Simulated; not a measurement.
## BNH3F: molecular dynamics (part 3 of 4)

BNH3F; RKS r2SCANh-D4/def2-SVP. It belongs to a series of runs on one base structure; here: dynamics from the start.

Geometry of the input (Å):
```
B  0.0700  -0.0212  -0.0361
H  -0.0459  -0.6062  1.0125
N  1.2733  -0.0052  -0.7372
H  2.1020  -0.4770  -0.4080
H  1.3875  0.4804  -1.6175
F  -0.9850  0.6292  -0.5387
```

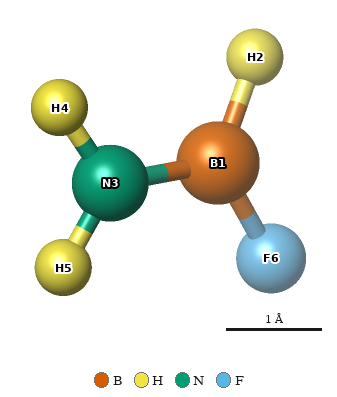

**Figure 1.** The geometry at step 105 of the log (ball-and-stick view, seen at a tilt; atoms are numbered from 1 in the order of the input).

**Trajectory as extended XYZ, continued**
```
6
Properties=species:S:1:pos:R:3:forces:R:3 step=57 time_fs=14.2 energy=-4928.13906 temperature=63.7
B     0.0765   -0.0087   -0.0531   -0.2827   0.3506  -0.0337
H    -0.0316   -0.5544    1.0026   -0.0503  -0.3175   0.2305
N     1.3118    0.0191   -0.7120   -0.3290  -0.1977  -0.7872
H     1.9182   -0.7805   -0.5969    0.2923   0.1406   0.3385
H     1.3982    0.3974   -1.6549   -0.1300   0.0134   0.2572
F    -1.0087    0.6220   -0.5351    0.4997   0.0106  -0.0054
6
Properties=species:S:1:pos:R:3:forces:R:3 step=59 time_fs=14.8 energy=-4928.13651 temperature=58.8
B     0.0770   -0.0081   -0.0516   -0.2998   0.3776  -0.1647
H    -0.0346   -0.5595    0.9981   -0.0426  -0.3288   0.2875
N     1.3127    0.0190   -0.7123   -0.4742  -0.0185  -0.8572
H     1.9133   -0.7797   -0.5961    0.4186  -0.0094   0.3529
H     1.3992    0.3954   -1.6586   -0.1429  -0.0200   0.3597
F    -1.0093    0.6220   -0.5353    0.5410  -0.0008   0.0218
6
Properties=species:S:1:pos:R:3:forces:R:3 step=61 time_fs=15.2 energy=-4928.13441 temperature=54.7
B     0.0776   -0.0074   -0.0501   -0.3120   0.3866  -0.2712
H    -0.0376   -0.5653    0.9943   -0.0330  -0.3267   0.3208
N     1.3135    0.0190   -0.7128   -0.6058   0.1215  -0.8808
H     1.9094   -0.7789   -0.5944    0.5218  -0.1321   0.3608
H     1.3998    0.3934   -1.6614   -0.1489  -0.0397   0.4227
F    -1.0099    0.6220   -0.5355    0.5779  -0.0097   0.0478
6
Properties=species:S:1:pos:R:3:forces:R:3 step=64 time_fs=16.0 energy=-4928.13414 temperature=54.2
B     0.0782   -0.0062   -0.0480   -0.3229   0.3622  -0.3781
H    -0.0423   -0.5755    0.9901   -0.0141  -0.2947   0.3215
N     1.3145    0.0190   -0.7138   -0.7486   0.2161  -0.8137
H     1.9060   -0.7784   -0.5903    0.6054  -0.2260   0.3553
H     1.4001    0.3902   -1.6637   -0.1436  -0.0397   0.4312
F    -1.0106    0.6220   -0.5358    0.6238  -0.0180   0.0839
6
Properties=species:S:1:pos:R:3:forces:R:3 step=66 time_fs=16.5 energy=-4928.13643 temperature=58.6
B     0.0786   -0.0053   -0.0467   -0.3260   0.3201  -0.4135
H    -0.0455   -0.5832    0.9882    0.0015  -0.2539   0.2902
N     1.3150    0.0190   -0.7147   -0.7955   0.1874  -0.6981
H     1.9055   -0.7787   -0.5865    0.6030  -0.2136   0.3373
H     1.3998    0.3880   -1.6640   -0.1308  -0.0201   0.3785
F    -1.0110    0.6220   -0.5360    0.6478  -0.0201   0.1057
6
Properties=species:S:1:pos:R:3:forces:R:3 step=68 time_fs=17.0 energy=-4928.14018 temperature=65.9
B     0.0789   -0.0044   -0.0455   -0.3262   0.2590  -0.4228
H    -0.0486   -0.5915    0.9871    0.0192  -0.1990   0.2369
N     1.3154    0.0191   -0.7157   -0.8025   0.0877  -0.5307
H     1.9064   -0.7795   -0.5819    0.5544  -0.1414   0.3071
H     1.3993    0.3857   -1.6633   -0.1114   0.0132   0.2842
F    -1.0113    0.6220   -0.5362    0.6664  -0.0195   0.1253
6
Properties=species:S:1:pos:R:3:forces:R:3 step=70 time_fs=17.5 energy=-4928.14426 temperature=73.8
B     0.0791   -0.0033   -0.0444   -0.3233   0.1815  -0.4107
H    -0.0517   -0.6003    0.9865    0.0384  -0.1325   0.1667
N     1.3157    0.0191   -0.7168   -0.7755  -0.0690  -0.3222
H     1.9086   -0.7806   -0.5766    0.4675  -0.0201   0.2656
H     1.3984    0.3835   -1.6620   -0.0868   0.0565   0.1578
F    -1.0115    0.6220   -0.5364    0.6796  -0.0164   0.1428
6
Properties=species:S:1:pos:R:3:forces:R:3 step=73 time_fs=18.2 energy=-4928.14847 temperature=81.9
B     0.0792   -0.0017   -0.0429   -0.3130   0.0435  -0.3652
H    -0.0562   -0.6140    0.9862    0.0686  -0.0186   0.0432
N     1.3158    0.0192   -0.7185   -0.6947  -0.3611   0.0312
H     1.9139   -0.7823   -0.5674    0.2936   0.2144   0.1874
H     1.3968    0.3804   -1.6594   -0.0440   0.1291  -0.0611
F    -1.0116    0.6220   -0.5366    0.6894  -0.0074   0.1645
6
Properties=species:S:1:pos:R:3:forces:R:3 step=75 time_fs=18.8 energy=-4928.14911 temperature=83.2
B     0.0793   -0.0006   -0.0420   -0.3019  -0.0565  -0.3259
H    -0.0590   -0.6232    0.9863    0.0884   0.0612  -0.0419
N     1.3157    0.0192   -0.7196   -0.6321  -0.5550   0.2626
H     1.9184   -0.7828   -0.5607    0.1706   0.3757   0.1298
H     1.3956    0.3787   -1.6578   -0.0146   0.1733  -0.2005
F    -1.0116    0.6220   -0.5367    0.6897   0.0013   0.1760
6
Properties=species:S:1:pos:R:3:forces:R:3 step=77 time_fs=19.2 energy=-4928.14832 temperature=81.6
B     0.0792    0.0004   -0.0411   -0.2872  -0.1576  -0.2862
H    -0.0616   -0.6323    0.9862    0.1068   0.1395  -0.1222
N     1.3156    0.0191   -0.7207   -0.5760  -0.7187   0.4638
H     1.9233   -0.7825   -0.5537    0.0583   0.5186   0.0724
H     1.3944    0.3774   -1.6567    0.0128   0.2065  -0.3128
F    -1.0115    0.6220   -0.5368    0.6852   0.0118   0.1850
6
Properties=species:S:1:pos:R:3:forces:R:3 step=80 time_fs=20.0 energy=-4928.14659 temperature=78.3
B     0.0790    0.0020   -0.0400   -0.2580  -0.3025  -0.2370
H    -0.0650   -0.6452    0.9855    0.1304   0.2464  -0.2228
N     1.3151    0.0187   -0.7222   -0.5233  -0.8656   0.6657
H     1.9309   -0.7795   -0.5430   -0.0655   0.6674  -0.0042
H     1.3926    0.3764   -1.6565    0.0462   0.2236  -0.3957
F    -1.0112    0.6220   -0.5369    0.6702   0.0306   0.1939
6
Properties=species:S:1:pos:R:3:forces:R:3 step=82 time_fs=20.5 energy=-4928.14661 temperature=78.3
B     0.0788    0.0029   -0.0393   -0.2339  -0.3895  -0.2164
H    -0.0669   -0.6532    0.9844    0.1426   0.3064  -0.2711
N     1.3147    0.0183   -0.7230   -0.5177  -0.8810   0.7158
H     1.9358   -0.7756   -0.5358   -0.1075   0.7100  -0.0440
H     1.3915    0.3764   -1.6574    0.0616   0.2093  -0.3811
F    -1.0109    0.6221   -0.5369    0.6550   0.0449   0.1968
6
Properties=species:S:1:pos:R:3:forces:R:3 step=84 time_fs=21.0 energy=-4928.14829 temperature=81.6
B     0.0786    0.0038   -0.0387   -0.2061  -0.4657  -0.2085
H    -0.0685   -0.6604    0.9826    0.1513   0.3546  -0.3013
N     1.3142    0.0177   -0.7237   -0.5398  -0.8275   0.6954
H     1.9404   -0.7700   -0.5287   -0.1126   0.7034  -0.0717
H     1.3905    0.3769   -1.6593    0.0711   0.1749  -0.3112
F    -1.0105    0.6221   -0.5369    0.6361   0.0602   0.1971
6
Properties=species:S:1:pos:R:3:forces:R:3 step=86 time_fs=21.5 energy=-4928.15155 temperature=87.9
B     0.0783    0.0045   -0.0381   -0.1749  -0.5292  -0.2146
H    -0.0696   -0.6667    0.9801    0.1562   0.3896  -0.3118
N     1.3136    0.0169   -0.7243   -0.5902  -0.7105   0.6128
H     1.9448   -0.7628   -0.5217   -0.0804   0.6493  -0.0856
H     1.3898    0.3778   -1.6619    0.0755   0.1245  -0.1958
F    -1.0101    0.6221   -0.5369    0.6137   0.0764   0.1950
6
Properties=species:S:1:pos:R:3:forces:R:3 step=89 time_fs=22.2 energy=-4928.15812 temperature=100.6
B     0.0778    0.0055   -0.0373   -0.1223  -0.5982  -0.2507
H    -0.0707   -0.6745    0.9750    0.1563   0.4148  -0.2897
N     1.3125    0.0156   -0.7251   -0.7132  -0.4444   0.4064
H     1.9511   -0.7491   -0.5117    0.0300   0.4933  -0.0804
H     1.3890    0.3796   -1.6666    0.0749   0.0327   0.0269
F    -1.0092    0.6221   -0.5368    0.5743   0.1018   0.1875
6
Properties=species:S:1:pos:R:3:forces:R:3 step=91 time_fs=22.8 energy=-4928.16259 temperature=109.2
B     0.0774    0.0059   -0.0369   -0.0842  -0.6260  -0.2917
H    -0.0710   -0.6784    0.9708    0.1515   0.4131  -0.2500
N     1.3116    0.0146   -0.7254   -0.8174  -0.2337   0.2433
H     1.9553   -0.7384   -0.5053    0.1339   0.3560  -0.0615
H     1.3887    0.3810   -1.6698    0.0717  -0.0285   0.1804
F    -1.0085    0.6222   -0.5368    0.5445   0.1192   0.1795
6
Properties=species:S:1:pos:R:3:forces:R:3 step=93 time_fs=23.2 energy=-4928.16663 temperature=117.0
B     0.0770    0.0062   -0.0365   -0.0446  -0.6396  -0.3445
H    -0.0708   -0.6814    0.9659    0.1429   0.3968  -0.1918
N     1.3106    0.0136   -0.7258   -0.9265  -0.0226   0.0842
H     1.9599   -0.7269   -0.4990    0.2480   0.2101  -0.0340
H     1.3885    0.3823   -1.6725    0.0680  -0.0813   0.3167
F    -1.0078    0.6222   -0.5367    0.5121   0.1366   0.1694
6
Properties=species:S:1:pos:R:3:forces:R:3 step=95 time_fs=23.8 energy=-4928.17034 temperature=124.2
B     0.0766    0.0064   -0.0362   -0.0046  -0.6397  -0.4066
H    -0.0704   -0.6834    0.9606    0.1309   0.3671  -0.1170
N     1.3095    0.0125   -0.7261   -1.0256   0.1650  -0.0512
H     1.9650   -0.7148   -0.4928    0.3568   0.0739  -0.0030
H     1.3885    0.3835   -1.6744    0.0649  -0.1201   0.4207
F    -1.0070    0.6223   -0.5365    0.4775   0.1539   0.1572
6
Properties=species:S:1:pos:R:3:forces:R:3 step=98 time_fs=24.5 energy=-4928.17630 temperature=135.8
B     0.0760    0.0063   -0.0359    0.0535  -0.6183  -0.5098
H    -0.0691   -0.6848    0.9522    0.1076   0.3012   0.0194
N     1.3074    0.0110   -0.7266   -1.1189   0.3551  -0.1762
H     1.9744   -0.6965   -0.4835    0.4730  -0.0741   0.0370
H     1.3889    0.3846   -1.6754    0.0630  -0.1428   0.4943
F    -1.0057    0.6225   -0.5363    0.4218   0.1790   0.1353
6
Properties=species:S:1:pos:R:3:forces:R:3 step=100 time_fs=25.0 energy=-4928.18125 temperature=145.3
B     0.0756    0.0062   -0.0358    0.0886  -0.5929  -0.5791
H    -0.0680   -0.6848    0.9466    0.0895   0.2468   0.1207
N     1.3057    0.0101   -0.7270   -1.1224   0.3989  -0.1923
H     1.9820   -0.6845   -0.4771    0.4975  -0.1162   0.0509
H     1.3893    0.3849   -1.6746    0.0644  -0.1316   0.4812
F    -1.0048    0.6226   -0.5361    0.3824   0.1950   0.1185
6
Properties=species:S:1:pos:R:3:forces:R:3 step=102 time_fs=25.5 energy=-4928.18708 temperature=156.6
B     0.0753    0.0058   -0.0359    0.1190  -0.5620  -0.6429
H    -0.0666   -0.6842    0.9412    0.0703   0.1880   0.2244
N     1.3039    0.0093   -0.7274   -1.0681   0.3706  -0.1506
H     1.9908   -0.6728   -0.4707    0.4691  -0.1073   0.0499
H     1.3898    0.3850   -1.6727    0.0681  -0.0992   0.4188
F    -1.0038    0.6228   -0.5360    0.3416   0.2100   0.1004
6
Properties=species:S:1:pos:R:3:forces:R:3 step=105 time_fs=26.2 energy=-4928.19636 temperature=174.5
B     0.0748    0.0051   -0.0363    0.1519  -0.5130  -0.7160
H    -0.0642   -0.6826    0.9343    0.0416   0.1004   0.3716
N     1.3008    0.0081   -0.7281   -0.8782   0.2096   0.0073
H     2.0060   -0.6555   -0.4609    0.3291  -0.0104   0.0191
H     1.3910    0.3846   -1.6680    0.0773  -0.0169   0.2471
F    -1.0022    0.6230   -0.5357    0.2784   0.2303   0.0709
6
Properties=species:S:1:pos:R:3:forces:R:3 step=107 time_fs=26.8 energy=-4928.20173 temperature=184.9
B     0.0745    0.0045   -0.0367    0.1632  -0.4839  -0.7413
H    -0.0625   -0.6811    0.9308    0.0240   0.0488   0.4552
N     1.2986    0.0074   -0.7285   -0.6920   0.0490   0.1553
H     2.0172   -0.6441   -0.4542    0.1849   0.0905  -0.0171
H     1.3920    0.3843   -1.6641    0.0847   0.0537   0.0979
F    -1.0011    0.6233   -0.5355    0.2353   0.2420   0.0501
6
Properties=species:S:1:pos:R:3:forces:R:3 step=109 time_fs=27.2 energy=-4928.20580 temperature=192.8
B     0.0742    0.0038   -0.0373    0.1645  -0.4616  -0.7421
H    -0.0607   -0.6796    0.9284    0.0087   0.0074   0.5203
N     1.2962    0.0066   -0.7289   -0.4749  -0.1269   0.3123
H     2.0289   -0.6325   -0.4476    0.0183   0.2005  -0.0597
H     1.3932    0.3841   -1.6599    0.0914   0.1286  -0.0595
F    -1.0000    0.6235   -0.5352    0.1920   0.2519   0.0287
6
Properties=species:S:1:pos:R:3:forces:R:3 step=111 time_fs=27.8 energy=-4928.20860 temperature=198.2
B     0.0740    0.0029   -0.0381    0.1552  -0.4489  -0.7143
H    -0.0589   -0.6780    0.9271   -0.0036  -0.0204   0.5621
N     1.2938    0.0059   -0.7293   -0.2439  -0.2932   0.4529
H     2.0405   -0.6204   -0.4412   -0.1521   0.3027  -0.1023
H     1.3946    0.3842   -1.6559    0.0955   0.1999  -0.2052
F    -0.9989    0.6238   -0.5350    0.1488   0.2600   0.0069
6
Properties=species:S:1:pos:R:3:forces:R:3 step=114 time_fs=28.5 energy=-4928.21193 temperature=204.7
B     0.0737    0.0015   -0.0396    0.1208  -0.4506  -0.6150
H    -0.0562   -0.6757    0.9279   -0.0153  -0.0324   0.5744
N     1.2900    0.0047   -0.7297    0.0949  -0.4788   0.5786
H     2.0572   -0.6008   -0.4320   -0.3769   0.4125  -0.1529
H     1.3971    0.3853   -1.6509    0.0915   0.2815  -0.3593
F    -0.9971    0.6243   -0.5347    0.0850   0.2678  -0.0258
6
Properties=species:S:1:pos:R:3:forces:R:3 step=116 time_fs=29.0 energy=-4928.21488 temperature=210.4
B     0.0736    0.0004   -0.0407    0.0848  -0.4654  -0.5114
H    -0.0545   -0.6743    0.9300   -0.0186  -0.0203   0.5480
N     1.2875    0.0038   -0.7298    0.2968  -0.5380   0.5783
H     2.0673   -0.5865   -0.4263   -0.4857   0.4443  -0.1703
H     1.3991    0.3869   -1.6486    0.0789   0.3093  -0.3973
F    -0.9959    0.6247   -0.5345    0.0438   0.2700  -0.0473
6
Properties=species:S:1:pos:R:3:forces:R:3 step=118 time_fs=29.5 energy=-4928.21905 temperature=218.4
B     0.0735   -0.0008   -0.0420    0.0401  -0.4889  -0.3815
H    -0.0528   -0.6729    0.9335   -0.0187   0.0063   0.4959
N     1.2851    0.0028   -0.7299    0.4682  -0.5377   0.5004
H     2.0763   -0.5712   -0.4210   -0.5504   0.4390  -0.1709
H     1.4013    0.3891   -1.6472    0.0568   0.3116  -0.3759
F    -0.9948    0.6251   -0.5343    0.0040   0.2696  -0.0682
6
Properties=species:S:1:pos:R:3:forces:R:3 step=120 time_fs=30.0 energy=-4928.22430 temperature=228.6
B     0.0733   -0.0021   -0.0433   -0.0117  -0.5180  -0.2305
H    -0.0511   -0.6715    0.9382   -0.0160   0.0444   0.4220
N     1.2828    0.0017   -0.7298    0.6023  -0.4789   0.3485
H     2.0839   -0.5549   -0.4161   -0.5657   0.3972  -0.1529
H     1.4036    0.3922   -1.6467    0.0251   0.2891  -0.2989
F    -0.9936    0.6255   -0.5341   -0.0340   0.2663  -0.0883
6
Properties=species:S:1:pos:R:3:forces:R:3 step=123 time_fs=30.8 energy=-4928.23233 temperature=244.1
B     0.0732   -0.0042   -0.0454   -0.0969  -0.5641   0.0203
H    -0.0487   -0.6692    0.9470   -0.0088   0.1145   0.2819
N     1.2794   -0.0001   -0.7297    0.7248  -0.3002   0.0130
H     2.0928   -0.5287   -0.4095   -0.4953   0.2756  -0.0917
H     1.4071    0.3980   -1.6472   -0.0368   0.2182  -0.1072
F    -0.9918    0.6263   -0.5338   -0.0870   0.2560  -0.1163
6
Properties=species:S:1:pos:R:3:forces:R:3 step=125 time_fs=31.2 energy=-4928.23621 temperature=251.6
B     0.0730   -0.0058   -0.0468   -0.1548  -0.5904   0.1928
H    -0.0472   -0.6673    0.9538   -0.0030   0.1638   0.1780
N     1.2774   -0.0014   -0.7296    0.7538  -0.1413  -0.2505
H     2.0973   -0.5103   -0.4053   -0.3933   0.1658  -0.0313
H     1.4093    0.4025   -1.6479   -0.0833   0.1567   0.0443
F    -0.9906    0.6268   -0.5336   -0.1193   0.2454  -0.1334
6
Properties=species:S:1:pos:R:3:forces:R:3 step=127 time_fs=31.8 energy=-4928.23792 temperature=254.9
B     0.0728   -0.0076   -0.0482   -0.2103  -0.6091   0.3610
H    -0.0456   -0.6651    0.9610    0.0025   0.2104   0.0729
N     1.2754   -0.0027   -0.7295    0.7461   0.0289  -0.5165
H     2.1008   -0.4916   -0.4013   -0.2593   0.0447   0.0399
H     1.4114    0.4074   -1.6485   -0.1299   0.0931   0.1917
F    -0.9895    0.6273   -0.5335   -0.1491   0.2319  -0.1490
6
Properties=species:S:1:pos:R:3:forces:R:3 step=130 time_fs=32.5 energy=-4928.23635 temperature=251.9
B     0.0725   -0.0104   -0.0501   -0.2832  -0.6163   0.5909
H    -0.0432   -0.6607    0.9721    0.0089   0.2676  -0.0748
N     1.2728   -0.0046   -0.7295    0.6896   0.2643  -0.8665
H     2.1050   -0.4633   -0.3949   -0.0344  -0.1329   0.1523
H     1.4139    0.4152   -1.6485   -0.1920   0.0108   0.3674
F    -0.9878    0.6282   -0.5333   -0.1890   0.2066  -0.1693
6
Properties=species:S:1:pos:R:3:forces:R:3 step=132 time_fs=33.0 energy=-4928.23353 temperature=246.4
B     0.0721   -0.0125   -0.0512   -0.3218  -0.6043   0.7214
H    -0.0416   -0.6570    0.9793    0.0111   0.2936  -0.1596
N     1.2711   -0.0058   -0.7298    0.6447   0.3827  -1.0359
H     2.1077   -0.4448   -0.3903    0.1021  -0.2319   0.2189
H     1.4150    0.4204   -1.6474   -0.2237  -0.0266   0.4360
F    -0.9867    0.6289   -0.5332   -0.2123   0.1865  -0.1808
6
Properties=species:S:1:pos:R:3:forces:R:3 step=134 time_fs=33.5 energy=-4928.23060 temperature=240.8
B     0.0718   -0.0147   -0.0521   -0.3504  -0.5773   0.8286
H    -0.0400   -0.6526    0.9861    0.0111   0.3077  -0.2293
N     1.2696   -0.0070   -0.7302    0.6139   0.4548  -1.1348
H     2.1106   -0.4269   -0.3851    0.2035  -0.3044   0.2688
H     1.4155    0.4256   -1.6453   -0.2450  -0.0450   0.4571
F    -0.9856    0.6295   -0.5331   -0.2331   0.1642  -0.1905
6
Properties=species:S:1:pos:R:3:forces:R:3 step=136 time_fs=34.0 energy=-4928.22856 temperature=236.8
B     0.0713   -0.0170   -0.0529   -0.3676  -0.5349   0.9096
H    -0.0383   -0.6475    0.9924    0.0089   0.3090  -0.2810
N     1.2682   -0.0080   -0.7307    0.6115   0.4734  -1.1536
H     2.1139   -0.4097   -0.3793    0.2535  -0.3449   0.2944
H     1.4155    0.4307   -1.6421   -0.2547  -0.0424   0.4289
F    -0.9846    0.6302   -0.5330   -0.2515   0.1398  -0.1984
6
Properties=species:S:1:pos:R:3:forces:R:3 step=139 time_fs=34.8 energy=-4928.22795 temperature=235.6
B     0.0704   -0.0207   -0.0536   -0.3706  -0.4422   0.9771
H    -0.0358   -0.6384    1.0005    0.0011   0.2859  -0.3212
N     1.2663   -0.0095   -0.7320    0.6755   0.4021  -1.0282
H     2.1201   -0.3854   -0.3693    0.2157  -0.3467   0.2782
H     1.4144    0.4381   -1.6355   -0.2470   0.0009   0.3010
F    -0.9831    0.6312   -0.5330   -0.2747   0.1000  -0.2069
6
Properties=species:S:1:pos:R:3:forces:R:3 step=141 time_fs=35.2 energy=-4928.22856 temperature=236.8
B     0.0698   -0.0233   -0.0539   -0.3569  -0.3618   0.9844
H    -0.0341   -0.6315    1.0050   -0.0069   0.2543  -0.3219
N     1.2652   -0.0104   -0.7331    0.7586   0.3001  -0.8541
H     2.1248   -0.3702   -0.3617    0.1210  -0.3162   0.2313
H     1.4128    0.4431   -1.6302   -0.2285   0.0522   0.1706
F    -0.9821    0.6319   -0.5330   -0.2872   0.0715  -0.2102
6
Properties=species:S:1:pos:R:3:forces:R:3 step=143 time_fs=35.8 energy=-4928.22895 temperature=237.6
B     0.0690   -0.0260   -0.0539   -0.3308  -0.2675   0.9612
H    -0.0324   -0.6240    1.0087   -0.0169   0.2106  -0.3018
N     1.2642   -0.0112   -0.7343    0.8602   0.1706  -0.6281
H     2.1299   -0.3558   -0.3537   -0.0133  -0.2706   0.1610
H     1.4108    0.4481   -1.6244   -0.2018   0.1152   0.0195
F    -0.9812    0.6326   -0.5330   -0.2974   0.0417  -0.2117
6
Properties=species:S:1:pos:R:3:forces:R:3 step=145 time_fs=36.2 energy=-4928.22826 temperature=236.3
B     0.0682   -0.0288   -0.0537   -0.2932  -0.1609   0.9085
H    -0.0308   -0.6160    1.0117   -0.0285   0.1563  -0.2621
N     1.2633   -0.0120   -0.7356    0.9638   0.0313  -0.3753
H     2.1349   -0.3421   -0.3452   -0.1669  -0.2195   0.0751
H     1.4082    0.4535   -1.6186   -0.1702   0.1821  -0.1348
F    -0.9803    0.6334   -0.5331   -0.3051   0.0107  -0.2114
6
Properties=species:S:1:pos:R:3:forces:R:3 step=148 time_fs=37.0 energy=-4928.22458 temperature=229.1
B     0.0668   -0.0330   -0.0530   -0.2177   0.0178   0.7789
H    -0.0285   -0.6034    1.0150   -0.0481   0.0591  -0.1704
N     1.2624   -0.0133   -0.7377    1.0866  -0.1569  -0.0089
H     2.1415   -0.3224   -0.3323   -0.3871  -0.1504  -0.0623
H     1.4037    0.4624   -1.6106   -0.1217   0.2681  -0.3300
F    -0.9791    0.6344   -0.5332   -0.3121  -0.0376  -0.2074
6
Properties=species:S:1:pos:R:3:forces:R:3 step=150 time_fs=37.5 energy=-4928.22084 temperature=221.9
B     0.0658   -0.0357   -0.0523   -0.1572   0.1456   0.6643
H    -0.0271   -0.5947    1.0167   -0.0617  -0.0125  -0.0929
N     1.2620   -0.0141   -0.7391    1.1265  -0.2453   0.1870
H     2.1449   -0.3098   -0.3238   -0.4999  -0.1180  -0.1464
H     1.4003    0.4691   -1.6062   -0.0939   0.3011  -0.4096
F    -0.9783    0.6352   -0.5334   -0.3137  -0.0708  -0.2025
```

The r2SCANh-D4/def2-SVP dynamics run behind this (6 atoms in its input) took 4.9 min on one thread of Arm Neoverse V1, with a peak memory of 0.11 GiB. Launch command: `dft run input.yaml --threads 1 --pin off --max-ram 2048MiB --backend cpu --events-out ev --progress --plain --runs-dir out`. The host was shared, and the program was a development build.
